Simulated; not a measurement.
System: Es²⁺ (Z = 99, 97 electrons), configuration [Rn] 5f11 (high spin). It is put inside a hard spherical wall of varying radius. All numbers are computed, not measured: scalar-relativistic Kohn-Sham, PBE, spin-polarised, spherical densities, point nucleus (the in-house radial solver). Wanted, and plotted below: the pressure on the wall (left axis) and the energy above the free species (right axis).

The pressure grows from 0.00075 GPa at 8 bohr through 1.3 GPa at 5 bohr to 510 GPa at 3 bohr, and the energy above the free species from 0.000261 eV through 0.167 eV to 20.8 eV. The pressure is −dE/dV with V = 4πR³/3.

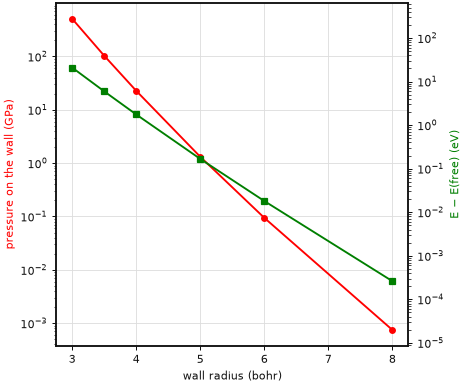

Time and hardware: 7 timed runs behind this took 0.36 to 0.53 s of wall time each (median 0.42 s), on one thread (processor not recorded).
